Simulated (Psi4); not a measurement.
## GeH₄O₂: single-point calculation

GeH₄O₂, SMILES [OH][GeH2][OH], computed with SCAN/cc-pVTZ, RKS (Psi4 1.11).

The geometry comes from this level: PBE0-D4/def2-TZVP.

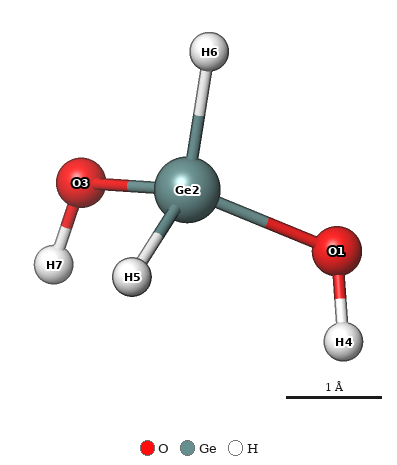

Figure 1. The input geometry (ball-and-stick view, seen at a tilt; atoms are numbered from 1 in the order of the input). Sticks mark near contacts.

## Input file (geh4o2.py)
```python
import psi4

psi4.set_memory('1600 MB')
psi4.set_num_threads(1)
psi4.core.set_output_file('run.log', False)

molecule = psi4.geometry("""
0 1
O     -2.81814857    -0.78612607    -0.32862337
Ge     0.04440856     0.71242675     0.57693339
O      2.54621698    -1.50970220     0.75702429
H     -3.08951324    -0.79122833    -2.12046168
H      0.68672647     2.75994501    -1.39669658
H     -0.32597776     1.63102262     3.28302120
H      3.07193879    -2.14521710    -0.85755772
units au
symmetry c1
""")

psi4.set_options({
    'puream': True,
    'scf_type': 'direct',
    'dft_radial_points': 99,
    'dft_spherical_points': 590,
    'ints_tolerance': 0.0001,
    'maxiter': 60,
})

energy_value = psi4.energy("scan/cc-pVTZ")
print('E =', round(energy_value, 9))
```

Run on 1 thread of AMD EPYC (Zen 3), 24 GiB of memory available, shared host.

Launch command:
```bash
python geh4o2.py
```

## Log
```
=> Loading Basis Set <=

    Name: CC-PVTZ
    Role: ORBITAL
    Keyword: BASIS

         ---------------------------------------------------------
                                   SCF
                              RKS Reference
                        1 Threads,   1525 MiB Core
         ---------------------------------------------------------

  ==> Geometry <==

    Molecular point group: c1
    Full point group: C1

    Geometry (in Bohr), charge = 0, multiplicity = 1:

       Center              X                  Y                   Z               Mass
    ------------   -----------------  -----------------  -----------------  -----------------
         O           -2.811591222645    -0.944461397012    -0.768850574193    15.994914619570
         GE           0.050965907355     0.554091422988     0.136706185807    73.921177761000
         O            2.552774327355    -1.668037527012     0.316797085807    15.994914619570
         H           -3.082955892645    -0.949563657012    -2.560688884193     1.007825032230
         H            0.693283817355     2.601609682988    -1.836923784193     1.007825032230
         H           -0.319420412645     1.472687292988     2.842793995807     1.007825032230
         H            3.078496137355    -2.303552427012    -1.297784924193     1.007825032230

  Running in c1 symmetry.

  Rotational constants: A =      0.52319  B =      0.21391  C =      0.16596 [cm^-1]
  Rotational constants: A =  15684.97753  B =   6412.89928  C =   4975.47638 [MHz]
  Nuclear repulsion =  219.679499598505060

  Charge       = 0
  Multiplicity = 1
  Electrons    = 52
  Nalpha       = 26
  Nbeta        = 26

  ==> Algorithm <==

  SCF Algorithm Type is DIRECT.
  DIIS enabled.
  MOM disabled.
  Fractional occupation disabled.
  Guess Type is SAD.
  Energy threshold   = 1.00e-06
  Density threshold  = 1.00e-06
  Integral threshold = 1.00e-04

  ==> Primary Basis <==

  Basis Set: CC-PVTZ
    Blend: CC-PVTZ
    Number of shells: 59
    Number of basis functions: 159
    Number of Cartesian functions: 179
    Spherical Harmonics?: true
    Max angular momentum: 3

  ==> DFT Potential <==

   => LibXC <=

    Version 7.1.2

   => Composite Functional: SCAN <=

    Deriv               =              1
    GGA                 =           TRUE
    Meta                =           TRUE

    Exchange Hybrid     =          FALSE
    MP2 Hybrid          =          FALSE

   => Exchange Functionals <=

    1.0000   XC_MGGA_X_SCAN

   => Correlation Functionals <=

    1.0000   XC_MGGA_C_SCAN

   => LibXC Density Thresholds  <==

    XC_MGGA_C_SCAN:  1.00E-15
    XC_MGGA_X_SCAN:  1.00E-15

   => Molecular Quadrature <=

    Radial Scheme          =       TREUTLER
    Pruning Scheme         =           NONE
    Nuclear Scheme         =       TREUTLER

    Blocking Scheme        =         OCTREE
    BS radius alpha        =              1
    Pruning alpha          =              1
    Radial Points          =             99
    Spherical Points       =            590
    Total Points           =         391299
    Total Blocks           =           2820
    Max Points             =            256
    Max Functions          =            159
    Weights Tolerance      =       1.00E-15

   => Loading Basis Set <=

    Name: (CC-PVTZ AUX)
    Role: JKFIT
    Keyword: DF_BASIS_SCF

  Starting with a DF guess...

  ==> Integral Setup <==

  DFHelper Memory: AOs need 0.080 GiB; user supplied 0.080 GiB.
  SCF_SUBTYPE=INCORE selected. In-core MEM_DF algorithm will be used.
  Using in-core AOs.

  ==> MemDFJK: Density-Fitted J/K Matrices <==

    J tasked:                   Yes
    K tasked:                    No
    wK tasked:                   No
    Memory [MiB]:                81
    Algorithm:                 Core
    Schwarz Cutoff:           1E-04
    Mask sparsity (%):      20.1495
    Fitting Condition:        1E-10

   => Auxiliary Basis Set <=

  Basis Set: (CC-PVTZ AUX)
    Blend: CC-PVTZ-JKFIT
    Number of shells: 141
    Number of basis functions: 485
    Number of Cartesian functions: 601
    Spherical Harmonics?: true
    Max angular momentum: 4

  Cached 25.0% of DFT collocation blocks in 0.845 [GiB].

  Minimum eigenvalue in the overlap matrix is 1.5869984011E-03.
  Reciprocal condition number of the overlap matrix is 2.9857693688E-04.
    Using symmetric orthogonalization.

  ==> Pre-Iterations <==

  SCF Guess: Superposition of Atomic Densities via on-the-fly atomic UHF (no occupation information).

   -------------------------
    Irrep   Nso     Nmo
   -------------------------
     A        159     159
   -------------------------
    Total     159     159
   -------------------------

  ==> Iterations <==

                           Total Energy        Delta E     RMS |[F,P]|

   @DF-RKS iter SAD: -2226.72399090572526   -2.22672e+03   0.00000e+00
   @DF-RKS iter   1: -2228.76935711866145   -2.04537e+00   1.43070e-02 DIIS/ADIIS
   @DF-RKS iter   2: -2226.15813168187833    2.61123e+00   2.91954e-02 DIIS/ADIIS
   @DF-RKS iter   3: -2230.08030754472884   -3.92218e+00   1.97464e-03 DIIS/ADIIS
   @DF-RKS iter   4: -2230.10337383282513   -2.30663e-02   4.61484e-04 DIIS/ADIIS
   @DF-RKS iter   5: -2230.10463692560870   -1.26309e-03   2.42348e-04 DIIS/ADIIS
   @DF-RKS iter   6: -2230.10516357523284   -5.26650e-04   3.65976e-05 DIIS
   @DF-RKS iter   7: -2230.10518039515364   -1.68199e-05   7.60531e-06 DIIS
   @DF-RKS iter   8: -2230.10518067706562   -2.81912e-07   5.56919e-06 DIIS
   @DF-RKS iter   9: -2230.10518095785437   -2.80789e-07   6.34117e-07 DIIS

  DF guess converged.

  ==> DirectJK: Integral-Direct J/K Matrices <==

    J tasked:                  Yes
    K tasked:                   No
    wK tasked:                  No
    Integrals threads:           1
    Screening Type:           CSAM
    Screening Cutoff:        1E-04
    Incremental Fock:           No

   @RKS iter  10: -2230.10438873981639   -2.23010e+03   1.40395e-03 DIIS/ADIIS
   @RKS iter  11: -2230.10751677997268   -3.12804e-03   2.83880e-05 DIIS
   @RKS iter  12: -2230.10751629840115    4.81572e-07   2.39209e-05 DIIS
   @RKS iter  13: -2230.10751911070474   -2.81230e-06   1.64925e-05 DIIS
   @RKS iter  14: -2230.10752146737286   -2.35667e-06   2.13234e-06 DIIS
   @RKS iter  15: -2230.10752150085227   -3.34794e-08   8.70906e-07 DIIS
  Energy and wave function converged.

  ==> Post-Iterations <==

   Electrons on quadrature grid:
      Ntotal   =   51.9999991356 ; deviation = -8.644e-07

    Orbital Energies [Eh]
    ---------------------

    Doubly Occupied:

       1A   -398.278922     2A    -49.644583     3A    -44.124590
       4A    -44.124417     5A    -44.123970     6A    -18.946563
       7A    -18.945108     8A     -6.185969     9A     -4.333823
      10A     -4.333430    11A     -4.331693    12A     -1.152926
      13A     -1.149074    14A     -1.144809    15A     -1.143256
      16A     -1.142964    17A     -0.958891    18A     -0.938616
      19A     -0.542770    20A     -0.455868    21A     -0.420887
      22A     -0.351846    23A     -0.317730    24A     -0.314032
      25A     -0.276625    26A     -0.271139

    Virtual:

      27A     -0.002729    28A      0.011035    29A      0.031782
      30A      0.087018    31A      0.093027    32A      0.100533
      33A      0.161986    34A      0.202342    35A      0.240237
      36A      0.245352    37A      0.251229    38A      0.301888
      39A      0.343385    40A      0.361195    41A      0.394620
      42A      0.424713    43A      0.453573    44A      0.487389
      45A      0.499662    46A      0.608496    47A      0.626746
      48A      0.642623    49A      0.659932    50A      0.705688
      51A      0.712601    52A      0.741924    53A      0.763142
      54A      0.786648    55A      0.833697    56A      0.842056
      57A      0.925739    58A      0.974065    59A      1.036370
      60A      1.062722    61A      1.070615    62A      1.079520
      63A      1.122868    64A      1.141179    65A      1.169185
      66A      1.204073    67A      1.225755    68A      1.268253
      69A      1.286918    70A      1.309334    71A      1.338667
      72A      1.358691    73A      1.372560    74A      1.425062
      75A      1.494820    76A      1.503129    77A      1.522534
      78A      1.701630    79A      1.758045    80A      1.807350
      81A      1.840232    82A      1.865550    83A      1.904388
      84A      2.005610    85A      2.019423    86A      2.039631
      87A      2.074204    88A      2.204759    89A      2.217878
      90A      2.382717    91A      2.581498    92A      2.692057
      93A      2.710867    94A      2.803019    95A      3.220026
      96A      3.278179    97A      3.302216    98A      3.346204
      99A      3.367180   100A      3.374040   101A      3.381641
     102A      3.405132   103A      3.413780   104A      3.501734
     105A      3.528391   106A      3.548628   107A      3.590571
     108A      3.667192   109A      3.670777   110A      3.823669
     111A      3.849193   112A      3.874388   113A      3.888332
     114A      3.905974   115A      3.913859   116A      3.957058
     117A      3.991225   118A      4.018383   119A      4.119919
     120A      4.144207   121A      4.158909   122A      4.199130
     123A      4.279504   124A      4.294653   125A      4.334137
     126A      4.419561   127A      4.501083   128A      4.650334
     129A      4.655293   130A      4.744374   131A      4.860248
     132A      5.142858   133A      5.171161   134A      5.296490
     135A      5.306226   136A      5.393366   137A      5.410871
     138A      5.585545   139A      5.603674   140A      5.632393
     141A      5.644309   142A      6.494136   143A      6.521884
     144A      6.563876   145A      6.585424   146A      6.650363
     147A      6.666549   148A      6.687404   149A      6.712519
     150A      6.863785   151A      6.867178   152A      6.896612
     153A      6.904759   154A      7.166686   155A      7.271049
     156A      7.353662   157A      7.438212   158A     11.051820
     159A     11.505028

    Final Occupation by Irrep:
              A
    DOCC [    26 ]
    NA   [    26 ]
    NB   [    26 ]

  @RKS Final Energy: -2230.10752150085227

   => Energetics <=

    Nuclear Repulsion Energy =            219.6794995985050605
    One-Electron Energy =               -3542.8108960742188174
    Two-Electron Energy =                1190.9402005398139863
    DFT Exchange-Correlation Energy =     -97.9163255649527571
    Empirical Dispersion Energy =           0.0000000000000000
    VV10 Nonlocal Energy =                  0.0000000000000000
    Total Energy =                      -2230.1075215008522719

Computation Completed

Properties will be evaluated at   0.000000,   0.000000,   0.000000 [a0]

Properties computed using the SCF density matrix

 Multipole Moments:

 ------------------------------------------------------------------------------------
     Multipole            Electronic (a.u.)      Nuclear  (a.u.)        Total (a.u.)
 ------------------------------------------------------------------------------------

 L = 1.  Multiply by 2.5417464519 to convert [e a0] to [Debye]
 Dipole X            :          0.1876579           -0.0702225            0.1174355
 Dipole Y            :          2.6654580           -2.3478850            0.3175731
 Dipole Z            :          1.1857781           -2.0944336           -0.9086554
 Magnitude           :                                                    0.9696899

 ------------------------------------------------------------------------------------

	total time  =        164 seconds =       2.73 minutes
```

## Standard output
```
E = -2230.107521501
```

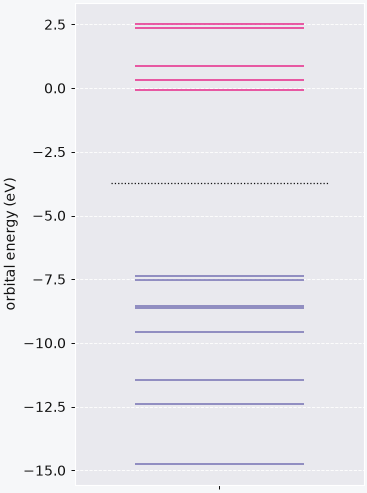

Figure 2. Orbital energies near the frontier; the dotted line parts filled from empty levels, and levels within 0.02 eV of each other stand side by side. Highest filled −7.38 eV, lowest empty −0.07 eV, 7.31 eV apart.

## Key numbers

| quantity | value |
| --- | --- |
| outcome | converged |
| total energy | −2230.107522 hartree |
| basis functions | 159 |
| HOMO | −7.38 eV |
| LUMO | −0.07 eV |
| dipole moment | 2.46 D |
| wall time | 2.8 min |
| peak memory | 1.6 GiB |

## Remarks

These settings are looser than, or depart from, a standard set-up, so the numbers are not reference values for this system.
